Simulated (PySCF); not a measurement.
# C2HF2 (SMILES F/[C]=C\F): UMP2/6-311G(2df,2pd)

What is the vertical ionisation energy of C2HF2 at UMP2/6-311G(2df,2pd)? The job is set up through a Python script.

The calculation is run with PySCF 2.14.0.

### 1 Starting point

The species is C2HF2 (5 atoms), meant as a doublet with charge 0. As SMILES, `F/[C]=C\F`. The shape is that of a PBE0-D4/def2-TZVP optimisation.

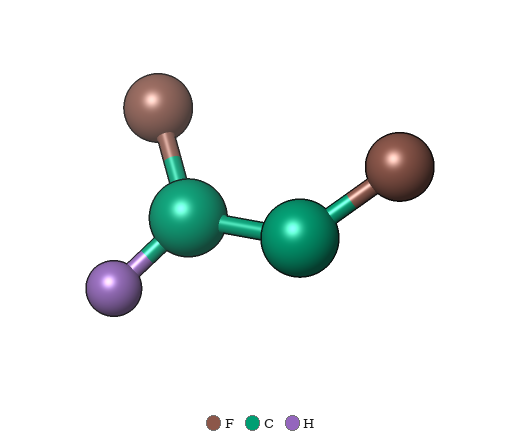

Viewed from a chosen angle; fluorine brown, carbon teal, hydrogen purple.

### 2 The energy at UMP2/6-311G(2df,2pd)

Contents of job.py:

```python
from pyscf import gto, mp

mol = gto.Mole()
mol.atom = [
    ('F', (-1.049400, 0.476000, -1.486200)),
    ('C', (-0.104000, -0.180300, -0.893200)),
    ('C', (0.314100, -0.175100, 0.351300)),
    ('F', (-0.242000, 0.599600, 1.294700)),
    ('H', (1.131100, -0.793900, 0.692000)),
]
mol.basis = '6-311g(2df,2pd)'
mol.charge = 0
mol.max_memory = 1860
mol.verbose = 4
mol.spin = 1
mol.build()

mf = mol.UHF()
mf.conv_tol = 1e-10
mf.kernel()
if not mf.converged:
    mf = mf.newton().run(mf.mo_coeff, mf.mo_occ)

pt = mp.MP2(mf, frozen=4).run()
e_tot = pt.e_tot
print('E(%s) = %.9f' % ('MP2', e_tot))
```

On the command line:

```
$ OMP_NUM_THREADS=1 python job.py
```

What it wrote:

```text
PySCF version 2.14.0

[INPUT] num. atoms = 5
[INPUT] num. electrons = 31
[INPUT] charge = 0
[INPUT] spin (= nelec alpha-beta = 2S) = 1
[INPUT] symmetry False subgroup None
[INPUT] Mole.unit = angstrom
[INPUT] Symbol           X                Y                Z      unit          X                Y                Z       unit  Magmom
[INPUT]  1 F     -1.049400000000   0.476000000000  -1.486200000000 AA   -1.983078595119   0.899509635293  -2.808510966329 Bohr   0.0
[INPUT]  2 C     -0.104000000000  -0.180300000000  -0.893200000000 AA   -0.196531516955  -0.340717620259  -1.687903374462 Bohr   0.0
[INPUT]  3 C      0.314100000000  -0.175100000000   0.351300000000 AA    0.593562975726  -0.330891044411   0.663860787560 Bohr   0.0
[INPUT]  4 F     -0.242000000000   0.599600000000   1.294700000000 AA   -0.457313722145   1.133079784289   2.446628413474 Bohr   0.0
[INPUT]  5 H      1.131100000000  -0.793900000000   0.692000000000 AA    2.137469219496  -1.500253570292   1.307690478199 Bohr   0.0

nuclear repulsion = 105.172288009751
number of shells = 46
number of NR pGTOs = 188
number of NR cGTOs = 134
basis = 6-311g(2df,2pd)
ecp = {}

[... 93 lines left out ...]
converged SCF energy = -275.167323420233  <S^2> = 0.93688166  2S+1 = 2.178882
[... 1 line left out ...]
******** <class 'pyscf.mp.ump2.UMP2'> ********
nocc = (np.int64(12), np.int64(11)), nmo = (130, 130)
frozen orbitals 4
E(UMP2) = -275.922052702961  E_corr = -0.754729282728143
E(SCS-UMP2) = -275.90114366104  E_corr = -0.733820240806668
E_corr(same-spin) = -0.198294113615888
E_corr(oppo-spin) = -0.556435169112255
E(MP2) = -275.922052703
```

Wall time 15 s (1 thread of Arm Neoverse V1, shared host); peak memory 0.56 GiB.

### 3 The singlet cation

Contents of input.xyz:

```xyz
5
C2HF2
F     -1.049400     0.476000    -1.486200
C     -0.104000    -0.180300    -0.893200
C      0.314100    -0.175100     0.351300
F     -0.242000     0.599600     1.294700
H      1.131100    -0.793900     0.692000
```

Contents of input.py:

```python
from pyscf import gto, scf, mp

system = gto.M(
    atom='input.xyz',
    max_memory=1860,
    verbose=4,
    basis='6-311g(2df,2pd)',
    charge=1,
)

myscf = scf.RHF(system)
myscf.conv_tol = 1e-10
myscf.kernel()
if not myscf.converged:
    myscf = myscf.newton().run(myscf.mo_coeff, myscf.mo_occ)

pt = mp.MP2(myscf, frozen=4).run()
etot = pt.e_tot
print(f'total energy: {etot:.8f} hartree')
```

On the command line:

```
$ OMP_NUM_THREADS=1 python input.py
```

What it wrote:

```text
PySCF version 2.14.0

[INPUT] num. atoms = 5
[INPUT] num. electrons = 30
[INPUT] charge = 1
[INPUT] spin (= nelec alpha-beta = 2S) = 0
[INPUT] symmetry False subgroup None
[INPUT] Mole.unit = angstrom
[INPUT] Symbol           X                Y                Z      unit          X                Y                Z       unit  Magmom
[INPUT]  1 F     -1.049400000000   0.476000000000  -1.486200000000 AA   -1.983078595119   0.899509635293  -2.808510966329 Bohr   0.0
[INPUT]  2 C     -0.104000000000  -0.180300000000  -0.893200000000 AA   -0.196531516955  -0.340717620259  -1.687903374462 Bohr   0.0
[INPUT]  3 C      0.314100000000  -0.175100000000   0.351300000000 AA    0.593562975726  -0.330891044411   0.663860787560 Bohr   0.0
[INPUT]  4 F     -0.242000000000   0.599600000000   1.294700000000 AA   -0.457313722145   1.133079784289   2.446628413474 Bohr   0.0
[INPUT]  5 H      1.131100000000  -0.793900000000   0.692000000000 AA    2.137469219496  -1.500253570292   1.307690478199 Bohr   0.0

nuclear repulsion = 105.172288009751
number of shells = 46
number of NR pGTOs = 188
number of NR cGTOs = 134
basis = 6-311g(2df,2pd)
ecp = {}

******** <class 'pyscf.scf.hf.RHF'> ********
method = RHF
initial guess = minao
damping factor = 0
level_shift factor = 0
DIIS = <class 'pyscf.scf.diis.CDIIS'>
diis_start_cycle = 1
diis_space = 8
diis_damp = 0
SCF conv_tol = 1e-10
SCF conv_tol_grad = None
SCF max_cycles = 50
direct_scf = True
direct_scf_tol = 1e-13
Set gradient conv threshold to 1e-05
Initial guess from minao.
init E= -275.742617621816
  HOMO = -0.21276457095863  LUMO = -0.164541114362919  gap/eV = 1.31223
cycle= 1 E= -274.529311914134  delta_E= 1.21  |g|= 0.898  |ddm|= 2.12
  HOMO = -0.809596635920297  LUMO = -0.536793820613209  gap/eV = 7.42334
cycle= 2 E= -274.677487442404  delta_E= -0.148  |g|= 0.606  |ddm|= 0.922
  HOMO = -0.744406604719622  LUMO = -0.381776340091747  gap/eV = 9.86767
cycle= 3 E= -274.74192748955  delta_E= -0.0644  |g|= 0.129  |ddm|= 0.364
  HOMO = -0.723711403229327  LUMO = -0.347708502865665  gap/eV = 10.23156
cycle= 4 E= -274.745740397332  delta_E= -0.00381  |g|= 0.036  |ddm|= 0.0776
  HOMO = -0.72620903210386  LUMO = -0.342772055925863  gap/eV = 10.43385
cycle= 5 E= -274.746771706262  delta_E= -0.00103  |g|= 0.0151  |ddm|= 0.0568
  HOMO = -0.726464353411114  LUMO = -0.341429457791094  gap/eV = 10.47733
cycle= 6 E= -274.746963910241  delta_E= -0.000192  |g|= 0.00734  |ddm|= 0.0283
  HOMO = -0.726050604404175  LUMO = -0.340996146704146  gap/eV = 10.47787
cycle= 7 E= -274.747002362376  delta_E= -3.85e-05  |g|= 0.00239  |ddm|= 0.0122
  HOMO = -0.725837013837534  LUMO = -0.340695504654423  gap/eV = 10.48023
cycle= 8 E= -274.747007214719  delta_E= -4.85e-06  |g|= 0.000731  |ddm|= 0.00467
  HOMO = -0.725808812196316  LUMO = -0.340625486030277  gap/eV = 10.48137
cycle= 9 E= -274.747007621196  delta_E= -4.06e-07  |g|= 0.000316  |ddm|= 0.00125
  HOMO = -0.725808414335756  LUMO = -0.340690845048865  gap/eV = 10.47958
cycle= 10 E= -274.747007672799  delta_E= -5.16e-08  |g|= 8.69e-05  |ddm|= 0.00039
  HOMO = -0.725814983210043  LUMO = -0.34069533797879  gap/eV = 10.47964
cycle= 11 E= -274.747007678637  delta_E= -5.84e-09  |g|= 2.11e-05  |ddm|= 0.00013
  HOMO = -0.725815257219647  LUMO = -0.340697296736217  gap/eV = 10.47959
cycle= 12 E= -274.747007678911  delta_E= -2.73e-10  |g|= 6.63e-06  |ddm|= 2.94e-05
  HOMO = -0.72581557096051  LUMO = -0.340697977379357  gap/eV = 10.47958
cycle= 13 E= -274.747007678934  delta_E= -2.34e-11  |g|= 3.46e-06  |ddm|= 9.39e-06
  HOMO = -0.725815286511008  LUMO = -0.340697550117692  gap/eV = 10.47959
Extra cycle  E= -274.747007678937  delta_E= -3.3e-12  |g|= 2.22e-06  |ddm|= 3.01e-06
converged SCF energy = -274.747007678937

******** <class 'pyscf.mp.mp2.RMP2'> ********
nocc = 11, nmo = 130
frozen orbitals 4
E(RMP2) = -275.519385812542  E_corr = -0.77237813360473
E(SCS-RMP2) = -275.503585135562  E_corr = -0.75657745662492
E_corr(same-spin) = -0.196472658116256
E_corr(oppo-spin) = -0.575905475488473
total energy: -275.51938581 hartree
```

It took 6.6 s on 1 thread of Arm Neoverse V1, shared host; peak memory 0.52 GiB.

### 4 Results

At UMP2/6-311G(2df,2pd), 4 core orbitals frozen:

| quantity | value |
| --- | --- |
| doublet C2HF2: total energy | -275.92205 Eh |
| doublet C2HF2: dipole moment (Hartree–Fock density) | 1.76 D |
| doublet C2HF2: HOMO energy (Hartree–Fock orbitals) (highest over α and β) | -10.93 eV |
| doublet C2HF2: LUMO energy (Hartree–Fock orbitals) (lowest over α and β) | 2.37 eV |
| doublet C2HF2: correlation energy (4 core orbitals frozen) | -754.7 mEh |
| doublet C2HF2: ⟨S²⟩ of the reference determinant | 0.937 |
| singlet cation: total energy | -275.51939 Eh |
| singlet cation: HOMO energy (Hartree–Fock orbitals) | -19.75 eV |
| singlet cation: LUMO energy (Hartree–Fock orbitals) | -9.27 eV |
| singlet cation: HOMO–LUMO gap (Hartree–Fock orbitals) | 10.48 eV |
| singlet cation: correlation energy (4 core orbitals frozen) | -772.4 mEh |
| vertical ionisation energy (to the singlet cation) | 10.957 eV |

**Reading.** The vertical ionisation energy comes to 10.96 eV (1057 kJ/mol). Only the singlet of the ionised species was computed; a triplet could lie lower. ⟨S²⟩ (doublet C2HF2) is 0.94 where a pure doublet has 0.75: the reference is spin-contaminated. Mulliken charges (singlet cation) of the mean-field density run from -0.19 on F4 to +0.63 on C2.
